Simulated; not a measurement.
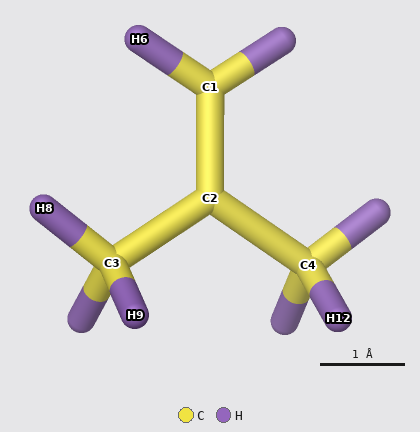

*The structure as given in the input (stick view, seen at a tilt; atoms are numbered from 1 in the order of the input).*

## Run report: C$_{4}$H$_{8}$, molecular dynamics

System: C$_{4}$H$_{8}$, SMILES C=C(C)C.
Method: RKS PBE, rpa/6-31G*.

The geometry comes from this level: PBE0-D4/def2-TZVP.

The input:
```yaml
crystal:
  periodic: [false, false, false]
  atoms:
    - {symbol: C, position_ang: [-0.575114, 1.411342, -0.251052]}
    - {symbol: C, position_ang: [-0.080085, 0.196963, -0.034983]}
    - {symbol: C, position_ang: [0.053977, -0.375310, 1.340418]}
    - {symbol: C, position_ang: [0.378722, -0.686194, -1.151557]}
    - {symbol: H, position_ang: [-0.666807, 1.814659, -1.253615]}
    - {symbol: H, position_ang: [-0.904812, 2.041637, 0.567627]}
    - {symbol: H, position_ang: [-0.512766, -1.308241, 1.430062]}
    - {symbol: H, position_ang: [-0.300391, 0.317367, 2.104597]}
    - {symbol: H, position_ang: [1.098335, -0.624165, 1.557215]}
    - {symbol: H, position_ang: [-0.183499, -1.626141, -1.159238]}
    - {symbol: H, position_ang: [0.259615, -0.206273, -2.123572]}
    - {symbol: H, position_ang: [1.432845, -0.955635, -1.025912]}
basis:
  gaussian: {orbitals: "6-31G*"}
hamiltonian: {xc: {name: PBE}}
correlation: {method: rpa}
md: {timestep: 0.5 fs, n_steps: 20, ensemble: nve, temperature: 700, initial_velocities: maxwell_boltzmann, seed: 652}
```

Hardware: 4 threads of Arm Neoverse V1, 23 GiB of memory available, shared host.

Run as:
```bash
dft run in.yaml --threads 4 --pin off --events-out ev --progress --plain --max-ram 10444MiB
```

What the program printed:
```
Error: forces are implemented only for Hartree–Fock and Kohn–Sham states of molecules, for MP2, coupled cluster and FCI on these and for active spaces without a correction or with SC-NEVPT2: ask for no forces
```

Outcome:

| quantity | value |
| --- | --- |
| outcome | refused by the program |

Diagnosis:

The program refused the input: “forces are implemented only for Hartree–Fock and Kohn–Sham states of molecules, for MP2, coupled cluster and FCI on these and for active spaces without a correction or with SC-NEVPT2: ask for no forces”
